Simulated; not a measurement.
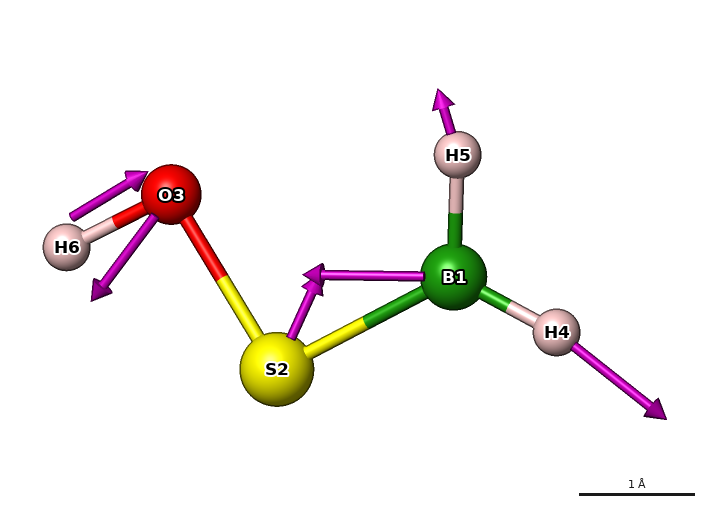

Arrows show the forces on the atoms, 0.2 Å of arrow for 1 eV/Å; forces under a tenth of the largest aren't drawn. Level of theory: r2SCAN-D4/def2-TZVPP.

Q: Which bond do the forces act along most?

A: B1–H4, now 1.044 Å: the forces push its atoms apart, so a first step downhill lengthens it.

List the force components in the frame of the picture (x right, y up, z towards the viewer), in eV/Å.

```json
{"atom": "B1", "Fx": "−5.35", "Fy": "0.08", "Fz": "−1.33"}
{"atom": "S2", "Fx": "1.32", "Fy": "2.91", "Fz": "0.27"}
{"atom": "O3", "Fx": "−2.83", "Fy": "−3.78", "Fz": "−1.13"}
{"atom": "H4", "Fx": "4.12", "Fy": "−3.26", "Fz": "0.68"}
{"atom": "H5", "Fx": "−0.61", "Fy": "2.03", "Fz": "0.04"}
{"atom": "H6", "Fx": "3.36", "Fy": "2.03", "Fz": "1.47"}
```

Timing: the r2SCAN-D4/def2-TZVPP run behind this (6 atoms in its input) took 1.6 s of wall time on 4 threads (processor not recorded). The program was a development build.
